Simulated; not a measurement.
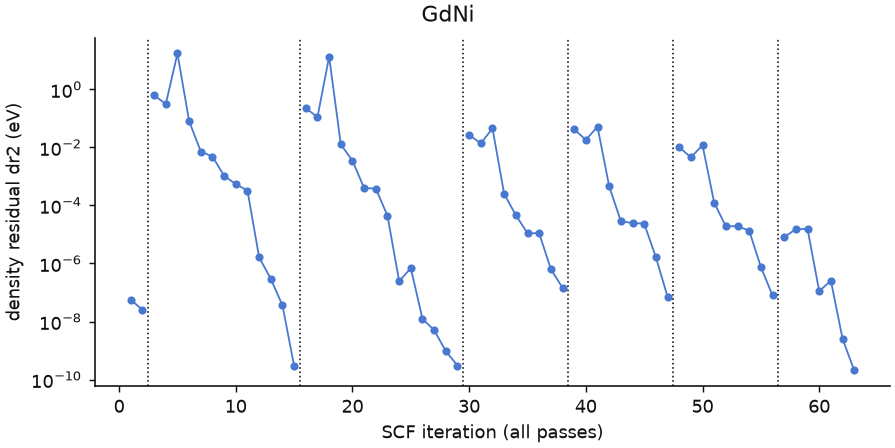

The plot shows the SCF iterations of a calculation: density residual dr2. Each stretch between dotted lines is the SCF of one geometry step of a relaxation. The run starts from the density of an earlier run. dr2 is the charge part; the magnetisation has a residual of its own. Pass 7 re-solves the same geometry on a plane-wave basis chosen afresh for the new cell.

System: GdNi (Cmcm, 4 atoms in the cell).
Method: DFT LDA+U, scalar-relativistic, plane waves, PAW; cutoff 420 eV, 8×8×8 k-mesh, Gaussian smearing of 0.05 eV, collinear spins, U = 6 eV on Gd f.

### How did this run end?

The run converged; it took 63 iterations in all. There are 7 passes, of 2, 13, 14, 9, 9, 9 and 7 iterations. In pass 3 (steps counted along the axis), the residual falls unevenly and jumps up by a factor of two or more twice on the way down, most sharply at step 18 (by a factor of about 100). The relaxation met its thresholds.

The LDA+U fixed-volume relaxation behind this (4 atoms in its input) needed 2 min (wall time) on 4 threads of Arm Neoverse V2, with a peak memory of 1.2 GiB. The host was shared with other jobs. The program was a development build.
